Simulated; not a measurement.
# Electroresistance of Ru/BeO/Pt, part 5 of 6

Wanted: the change of resistance of Ru/BeO/Pt with the barrier's polarity. The lower electrode is Ru hcp(0001), the upper one Pt fcc(111); the barrier is BeO wurtzite(0001) (whole bilayers). In the first transport cell, after relaxation, the nearest pair of electrode and barrier is Ru–O at 2.14 Å, along the normal, at the lower face and Pt–Be at 2.40 Å, along the normal, at the upper one. All share a net of side 2.71 Å, which strains the lower electrode by -0.4 %, the upper one by -3.5 % and the barrier by +0.0 %, against typed lattice constants near PBE's. The first steps treat the bulk electrodes alone.

PBE DFT, plane waves, PAW files (the session's first sound run).

So far. Step 6 (Conductance on a fine mesh, polarity O face on the …): G = 4.8e10 S/m² (1/G = 20.7 Ω µm²). Apart from band edges and resonances, the largest error estimate is 115 %, from the leads' potential steps. For edges and narrow resonances that could lie between the energies solved the program puts 186 %, while dropping every other energy moves G by 9 %. In the worse lead the potential repeats within 49 meV, which the program flags as too much for a lead, so G carries that doubt.

## (8) T(E) of the junction, polarity Be face on the lower electrode, gap between the electrodes 11.98 Å

This step: PBE DFT, plane waves, PAW files; ballistic transmission by layer matching between semi-infinite leads.

System of this step: Ru/BeO/Pt. The cell holds 27 atoms: 11 Ru, 4 Be, 4 O and 8 Pt. Cell: a = 2.710 Å, b = 2.710 Å, c = 64.213 Å, α = 90.0°, β = 90.0°, γ = 120.0°. Regions: left electrode, 11 atoms (11 Ru); barrier, 8 atoms (4 Be and 4 O); right electrode, 8 atoms (8 Pt). Vacuum lies along c.

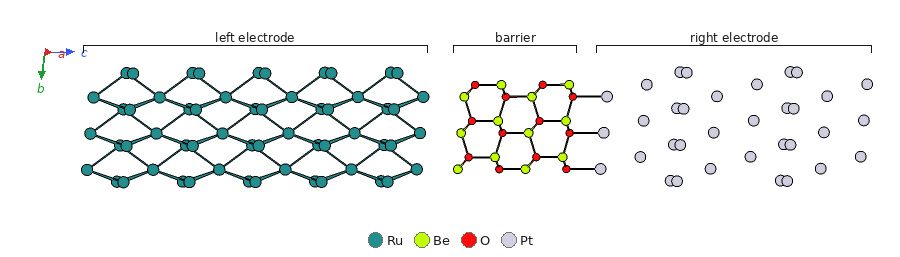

The cell of this step (ruthenium teal, beryllium green, oxygen red, platinum light grey). Bonds to atoms that aren't drawn are left out. 1×3×1 cells are drawn. Some periodic images of atoms are drawn too.

A wide window again for the changed junction, to set beside the first polarity.

input.yaml

```yaml
crystal:
  lattice:
    - [2.71, 0.0, 0.0]
    - [-1.355, 2.3469288443, 0.0]
    - [0.0, 0.0, 64.2125009137]
  atoms:
    - { symbol: Ru, position: [0.33333333, 0.66666667, 0.1090130411] }
    - { symbol: Ru, position: [0.0, 0.0, 0.1425460393] }
    - { symbol: Ru, position: [0.33333333, 0.66666667, 0.1760790375] }
    - { symbol: Ru, position: [0.0, 0.0, 0.2096120357] }
    - { symbol: Ru, position: [0.33333333, 0.66666667, 0.2431450339] }
    - { symbol: Ru, position: [0.0, 0.0, 0.2766780321] }
    - { symbol: Ru, position: [0.33333333, 0.66666667, 0.3102110303] }
    - { symbol: Ru, position: [0.0, 0.0, 0.3437440285] }
    - { symbol: Ru, position: [0.33333333, 0.66666667, 0.3772770267] }
    - { symbol: Ru, position: [0.0, 0.0, 0.4108100249] }
    - { symbol: Ru, position: [0.33333333, 0.66666667, 0.4436733439] }
    - { symbol: Be, position: [0.33333333, 0.66666667, 0.4854315052] }
    - { symbol: O, position: [0.66666667, 0.33333333, 0.4930587025] }
    - { symbol: Be, position: [0.66666667, 0.33333333, 0.5197507402] }
    - { symbol: O, position: [0.33333333, 0.66666667, 0.527427631] }
    - { symbol: Be, position: [0.33333333, 0.66666667, 0.5540371582] }
    - { symbol: O, position: [0.66666667, 0.33333333, 0.5616898096] }
    - { symbol: Be, position: [0.66666667, 0.33333333, 0.5885484975] }
    - { symbol: O, position: [0.33333333, 0.66666667, 0.5955132408] }
    - { symbol: Pt, position: [0.33333333, 0.66666667, 0.6303099268] }
    - { symbol: Pt, position: [0.66666667, 0.33333333, 0.6673520163] }
    - { symbol: Pt, position: [0.0, 0.0, 0.7046245068] }
    - { symbol: Pt, position: [0.33333333, 0.66666667, 0.7418969972] }
    - { symbol: Pt, position: [0.66666667, 0.33333333, 0.7791694876] }
    - { symbol: Pt, position: [0.0, 0.0, 0.8164419781] }
    - { symbol: Pt, position: [0.33333333, 0.66666667, 0.8537144685] }
    - { symbol: Pt, position: [0.66666667, 0.33333333, 0.8909869589] }
kpoints:
  mp_grid: { grid: [12, 12, 1] }
scf:
  occupations: { method: fermi_dirac, width: 0.1 }
  max_iter: 150
hamiltonian:
  xc: pbe
output:
  transmission:
    kmesh: [18, 18]
    e_range: [-2, 3]
    de: 0.1
    leads: [[4, 6], [23, 24]]
  dos: { projected: true, e_range: [-6, 5], de: 0.05 }
  write_potential: true
  write_density: true
  volumetric_format: npy
```

On the command line:

```console
> dft run input.yaml --threads 4 --pin off --max-ram 12288MiB --backend cpu --events-out ev --progress --plain --runs-dir out
```

Numbers of over 12 decimals in the logs are rounded to 6 here.

The program printed:

```text
[...]
Crystal: 27 atoms, lattice volume = 408.403 Å³
Basis set: ecut = 420 eV, 8093 PW (Γ)
Bands: 212, of which v1, the nominal top of the filled ones, is band 176 counted from 1 (175 counted from 0)
Symmetry: 6 space group operations
[...]
k-points: 19 of 144 (time reversal used)
[...]
SCF iter   1: F=—  HF=-167505.595974 eV  |F-HF|=—  |Δ(HF+E_count)|=         —  Δρ=6.87e-2  dr2=5.93e3  ethr=1.77e-3  ⟨swp⟩=7.0  Hψ=16378  notcnv=0  defer=77
[...]
SCF iter  16: F=-167498.531443 eV  HF=-167498.531443 eV  |F-HF|=3.34e-8  |Δ(HF+E_count)|=   3.12e-8  Δρ=1.34e-6  dr2=3.56e-8  ethr=2.84e-11  ⟨swp⟩=10.5  Hψ=14042  notcnv=0
SCF 1 converged in 16 iterations: F = -167498.531443 eV  dr2 = 3.56e-8
[...]
transmission: 234 of 2331 steps passed
transmission: 467 of 2331 steps passed
[...]
transmission: 2331 of 2331 steps passed
[...]
SCF converged after 16 iterations
Free energy (F): -167498.531443 eV
[...]
Internal energy: -167497.796730 eV  (E = F + TS)
E sigma→0 (E₀):  -167498.164086 eV
Entropy (-TS):   -0.734713 eV (-27.212 meV/atom)
Fermi energy:    15.629917 eV
[...]
--- Band table (eV; the first three rows and the last of 19) ---
  k-point 0: bands = [... 172 lower, 14.5439, 14.5439, 14.6706, 14.6706, 14.8384, 14.8384, 14.9359, 15.0332, ... 32 higher]
  k-point 1: bands = [... 172 lower, 14.4541, 14.4648, 14.5318, 14.5901, 14.6221, 14.6397, 14.8321, 14.8778, ... 32 higher]
  k-point 2: bands = [... 172 lower, 14.1936, 14.3910, 14.4099, 14.4580, 14.4701, 14.6620, 14.6682, 14.7209, ... 32 higher]
  k-point 18: bands = [... 172 lower, 15.6364, 15.8231, 15.8650, 16.2295, 16.4221, 16.6196, 16.6205, 16.6851, ... 32 higher]
--- Transmission ---
  basis      : 55 plane waves across, 63 finite elements along
  points     : 37, standing for a mesh of 18 x 18
[...]
channels       : 1.413580e0 a spin
[...]
slowest decay  : 0.0887 /Å at (0.2778, 0.1667)
[...]
channels       : 1.277778e0 a spin
[...]
slowest decay  : 0.1435 /Å at (0.0000, 0.0000)
  junction   : crystal 0 to crystal 1, 17.39 to 48.14 Å
    transmission   : 2.119827e-4 a spin
[...]
```

Run time: 2.8 min. Hardware: 4 threads of Arm Neoverse V2, shared host; peak memory 3 GiB; 9.7 min of CPU time.

Numbers from this step:

- free energy: -167498.5314 eV
- Fermi energy: 15.63 eV
- transmission at the Fermi level (a spin, zone mean): 2.12e-4
- channels of the lower lead: 1.414
- channels of the upper lead: 1.278
- potential step in the upper lead: 6.4 meV

One spin. Transmission, zone mean against energy, zero at the Fermi level:

```csv
energy (eV),"transmission, zone mean"
-2.00,7.6e-4
-1.60,2.9e-4
-1.20,1.7e-4
-0.90,2.3e-4
-0.80,9.6e-5
-0.50,5.2e-4
-0.20,2.7e-4
-0.10,1.8e-4
0.00,2.1e-4
0.30,9.1e-5
0.70,4.5e-5
1.10,3.4e-5
1.50,5.3e-5
1.80,3.3e-5
2.20,4.7e-5
2.60,4.9e-5
3.00,7.9e-5
```

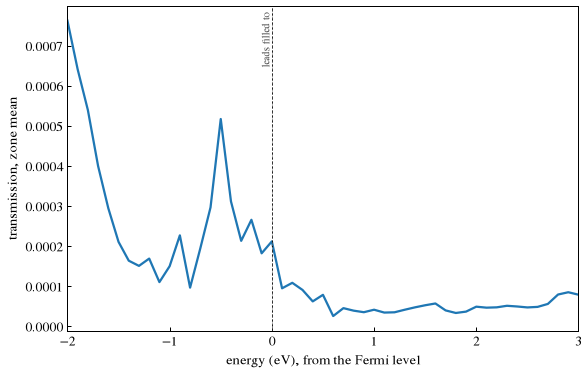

Transmission, zone mean, plotted against energy.

One spin. Table of open channels, zone mean by energy, zero at the Fermi level:

```csv
energy (eV),lower lead,upper lead
-2.00,1.46,1.90
-1.70,1.76,1.75
-1.40,1.75,1.56
-1.10,1.51,1.67
-0.80,1.54,1.59
-0.50,1.56,1.72
-0.20,1.41,1.61
0.00,1.41,1.28
0.10,1.43,1.02
0.40,1.43,0.759
0.60,1.45,0.593
0.90,1.75,0.602
1.20,1.96,0.694
1.50,1.69,0.694
1.80,1.11,0.694
2.10,0.574,0.704
2.40,0.648,0.833
2.70,0.759,0.759
3.00,0.759,0.778
```

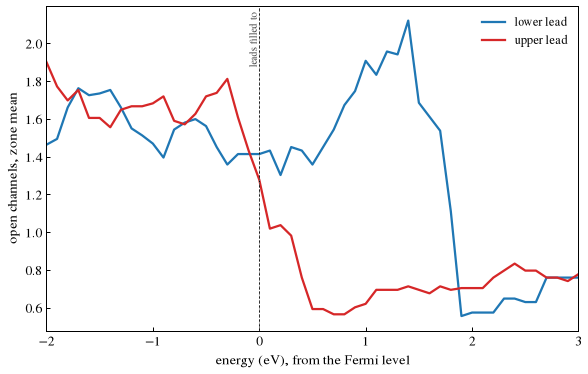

Open channels, zone mean against energy.

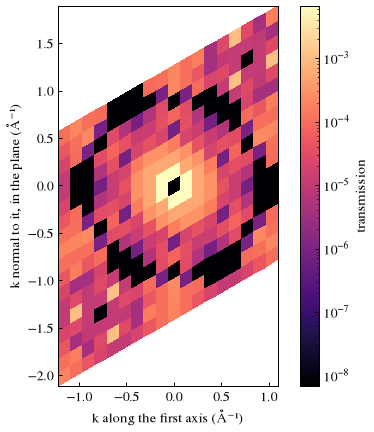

Transmission over k1 and k2. At 0.0000 eV from the Fermi level; zeros and values more than six decades under the largest are shown at that floor.

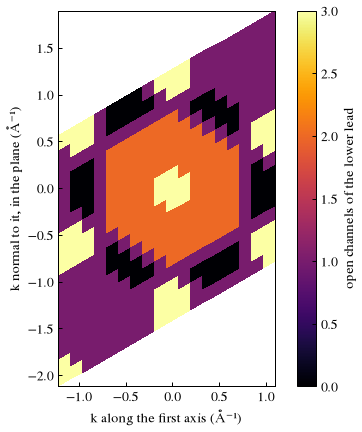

Open channels of the lower lead over k1 and k2. At 0.0000 eV from the Fermi level.

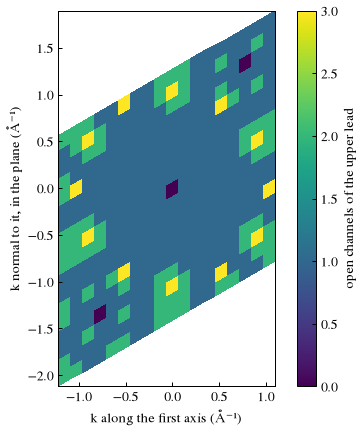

Open channels of the upper lead over k1 and k2. At 0.0000 eV from the Fermi level.

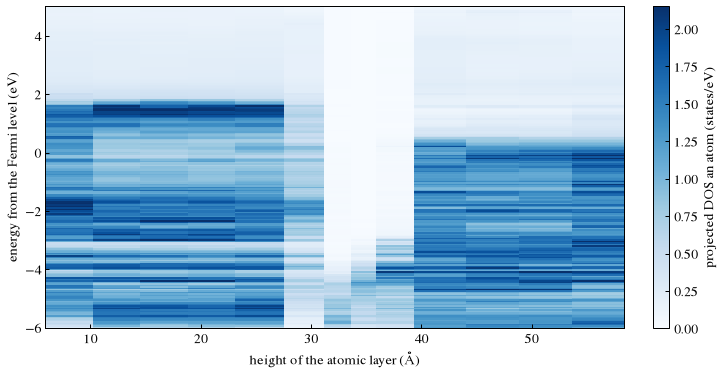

Projected DOS an atom over height of the atomic layer and energy from the Fermi level. Layers: Ru Ru Ru Ru Ru Ru Ru Ru Ru Ru Ru Be O Be O Be O BeO Pt Pt Pt Pt Pt Pt Pt Pt; projections on atoms miss part of the total, and the computed bands can run out at the top of the range; a column is the mean of 2 neighbouring layers, the last of those left over.

At the Fermi level the transmission is 2.1e-4, as a zone mean for one spin on this coarse mesh. At the Fermi level the layers of this cell's barrier hold from 2.0e-4 to 0.074 states an eV and atom. In the worse lead the potential repeats within 49 meV, which the program flags as too much for a lead, so G carries that doubt.

## (9) Conductance, polarity Be face on the lower electrode, gap between the electrodes 11.98 Å

The conductance of the changed junction, on the mesh and energies of the first conductance run.

input.yaml, as its differences from that of step 8:

```diff
@@ -42,9 +42,5 @@
   transmission:
-    kmesh: [18, 18]
-    e_range: [-2, 3]
-    de: 0.1
+    kmesh: [36, 36]
+    e_range: [-0.26, 0.27]
+    de: 0.0375
     leads: [[4, 6], [23, 24]]
-  dos: { projected: true, e_range: [-6, 5], de: 0.05 }
-  write_potential: true
-  write_density: true
-  volumetric_format: npy
```

The program printed:

```text
[...]
Crystal: 27 atoms, lattice volume = 408.403 Å³
Basis set: ecut = 420 eV, 8093 PW (Γ)
Bands: 212, of which v1, the nominal top of the filled ones, is band 176 counted from 1 (175 counted from 0)
Symmetry: 6 space group operations
[...]
k-points: 19 of 144 (time reversal used)
[...]
SCF iter   1: F=—  HF=-167505.595974 eV  |F-HF|=—  |Δ(HF+E_count)|=         —  Δρ=6.87e-2  dr2=5.93e3  ethr=1.77e-3  ⟨swp⟩=7.0  Hψ=16378  notcnv=0  defer=77
[...]
SCF iter  16: F=-167498.531443 eV  HF=-167498.531443 eV  |F-HF|=3.34e-8  |Δ(HF+E_count)|=   3.12e-8  Δρ=1.34e-6  dr2=3.56e-8  ethr=2.84e-11  ⟨swp⟩=10.5  Hψ=14042  notcnv=0
SCF 1 converged in 16 iterations: F = -167498.531443 eV  dr2 = 3.56e-8
[...]
transmission: 788 of 7874 steps passed
transmission: 1575 of 7874 steps passed
[...]
transmission: 7874 of 7874 steps passed
SCF converged after 16 iterations
Free energy (F): -167498.531443 eV
[...]
Internal energy: -167497.796730 eV  (E = F + TS)
E sigma→0 (E₀):  -167498.164086 eV
Entropy (-TS):   -0.734713 eV (-27.212 meV/atom)
Fermi energy:    15.629917 eV
[...]
--- Band table (eV; the first three rows and the last of 19) ---
  k-point 0: bands = [... 172 lower, 14.5439, 14.5439, 14.6706, 14.6706, 14.8384, 14.8384, 14.9359, 15.0332, ... 32 higher]
  k-point 1: bands = [... 172 lower, 14.4541, 14.4648, 14.5318, 14.5901, 14.6221, 14.6397, 14.8321, 14.8778, ... 32 higher]
  k-point 2: bands = [... 172 lower, 14.1936, 14.3910, 14.4099, 14.4580, 14.4701, 14.6620, 14.6682, 14.7209, ... 32 higher]
  k-point 18: bands = [... 172 lower, 15.6364, 15.8231, 15.8650, 16.2295, 16.4221, 16.6196, 16.6205, 16.6851, ... 32 higher]
--- Transmission ---
  basis      : 55 plane waves across, 62 finite elements along
  points     : 127, standing for a mesh of 36 x 36
[...]
filled         : 8.2 meV over the level at which it is neutral
    channels       : 1.344136e0 a spin
[...]
slowest decay  : 0.0534 /Å at (0.3056, 0.0000)
[...]
filled         : 30.8 meV over the level at which it is neutral
    channels       : 1.194444e0 a spin
[...]
slowest decay  : 0.0143 /Å at (0.3056, 0.3056)
  junction   : crystal 0 to crystal 1, 17.39 to 48.14 Å
    transmission   : 1.654284e-4 a spin
[...]
resistance     : 4.0844e0 Ω µm² beyond half of each lead's own
```

Run time: 4.5 min. Hardware: 4 threads; peak memory 2.5 GiB; 13 min of CPU time.

This step gave:

```
transmission at the Fermi level (a spin, zone mean) : 1.65e-4
channels of the lower lead                          : 1.344
channels of the upper lead                          : 1.194
ballistic conductance of the upper lead             : 1.47e15 S/m²
junction conductance                                : 2.45e11 S/m²
error estimates by source, in the log's order       : 2.4, 19.5, 27.4, 68.3, 2.7 %
resistance-area product beyond the leads            : 4.084 Ω um²
```

One spin. The transmission, zone mean by energy, zero at the Fermi level:

```csv
energy (eV),"transmission, zone mean"
-0.260,2.4e-4
-0.223,3.1e-4
-0.185,2.6e-4
-0.147,4.4e-4
-0.110,3.2e-4
-0.072,1.8e-4
-0.035,1.8e-4
0.003,1.7e-4
0.040,2.7e-4
0.077,1.8e-4
0.115,2.6e-4
0.152,3.4e-4
0.190,1.1e-4
0.228,1.3e-4
0.265,1.0e-4
```

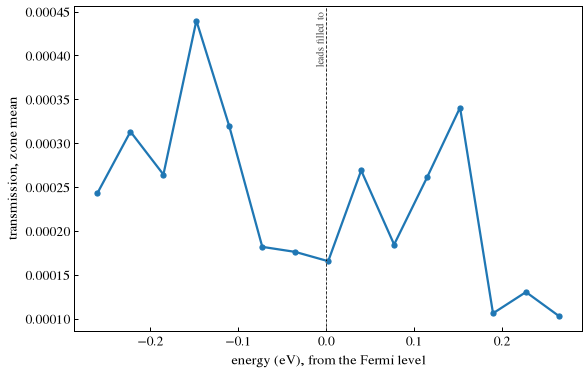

Transmission, zone mean against energy.

(Continued in part 6 of 6.)

[Logs are printed without paths, hosts, clocks, repeated set-up lines and the standing remarks that a program may print on its own settings, such as how far it seeks lower states.]

[Hosts, paths, dates, database ids (printed as entryN), source tags and the programs' standing remarks are cut or masked in the printed files.]
